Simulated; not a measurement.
# States across oligophenyl with two units, isocyanide ends, rings twisted by 0 degrees, between Cu electrodes

The density of states of oligophenyl with two units, isocyanide ends, rings twisted by 0 degrees, between Cu electrodes, layer by layer along the current (PBE). Dotted lines bound the molecule, the dashed one is the Fermi level; the scale's end colour stands for higher values too.

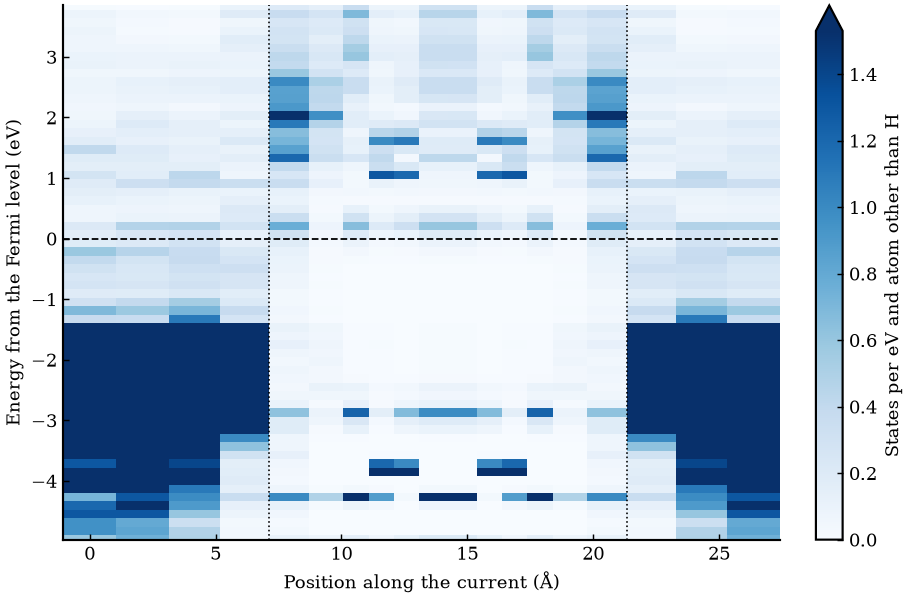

Within 0.15 eV of the Fermi level the electrodes' full layers have 0.17 to 0.28 states per eV and atom. In the molecule's layers it is 0.051 to 0.24 (C) and about 0.040 (N), counted for each atom other than hydrogen. How many electrons get through, the map alone doesn't tell. Semilocal functionals put a molecule's levels too close to the Fermi level, which as a rule makes such junctions conduct too well.

Unless a measurement is named, the values are calculated.

The run (SCF, transmission and DOS, PBE, Cu47H8C14N2, 71 atoms, k-mesh 4×4×1, cutoff 420 eV) took 35 s on 1 × NVIDIA GB200 (shared by up to 2 runs) with 16 threads of Arm Neoverse V2, shared host.
